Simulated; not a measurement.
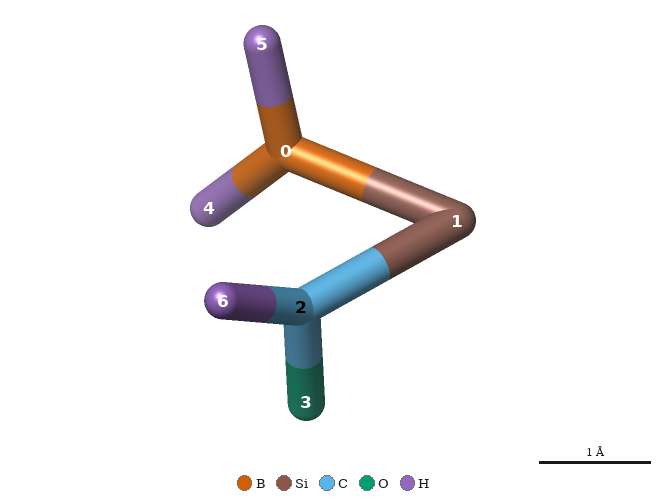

Starting geometry of the run. Atoms are numbered from 0, in the order of the input.

Input file:

```yaml
crystal:
  periodic: [false, false, false]
  atoms:
    - {symbol: B, position_ang: [-0.595915, 0.649552, -0.283147]}
    - {symbol: Si, position_ang: [0.679926, 0.009154, -1.343862]}
    - {symbol: C, position_ang: [0.727614, -0.547905, 0.306294]}
    - {symbol: O, position_ang: [-0.016095, -1.568973, -0.021212]}
    - {symbol: H, position_ang: [-1.669048, 0.023292, 0.030732]}
    - {symbol: H, position_ang: [-0.301439, 1.719001, 0.012771]}
    - {symbol: H, position_ang: [1.174957, -0.284122, 1.298424]}
basis:
  gaussian: {orbitals: def2-SVP}
hamiltonian: {xc: pbe, dispersion: d4}
relax: {f_tol: 0.03, max_steps: 250}
```

Command:

```sh
dft run in.yaml --threads 2 --pin off --events-out ev --progress --plain --max-ram 4352MiB
```

What the program printed (its end):

```
825 factors; their error is unknown
mean field -11669.55127681 eV, -428.8480995169 hartree, gradient 1.1e-5 eV, S^2 0.000000; 1 other end points of the search recorded, 0 dependent functions left out
the calculation of the forces begins
reference -11669.55130785 eV, -428.8481006575 hartree; 18, 18 occupied and 57, 57 virtual orbitals, 825 factors
Total energy: -11669.69478548 eV, -428.8533733633 hartree
Atom 0 at    -0.837998     0.961032    -0.376592 Å, force    -0.006312    -0.004019     0.015681 eV/Å
Atom 1 at     0.660765     0.022022    -1.232471 Å, force     0.006221    -0.014738    -0.023411 eV/Å
Atom 2 at     0.956499    -0.893883     0.395063 Å, force    -0.019635    -0.000312     0.028422 eV/Å
Atom 3 at     0.318015    -1.921702     0.134236 Å, force     0.012982     0.009558    -0.013330 eV/Å
Atom 4 at    -1.897380     0.428000    -0.100888 Å, force     0.006407     0.002209    -0.002301 eV/Å
Atom 5 at    -0.720709     2.161225    -0.176569 Å, force    -0.004569     0.012248    -0.002011 eV/Å
Atom 6 at     1.520808    -0.756694     1.357221 Å, force     0.004906    -0.004946    -0.003049 eV/Å
Dipole moment:     0.212295     0.240921     0.175454 e Å
```

Timing: the calculation behind this (7 atoms in its input) took 22 s of wall time on 2 threads of Arm Neoverse V1. The host was shared with other jobs. The program was a development build.
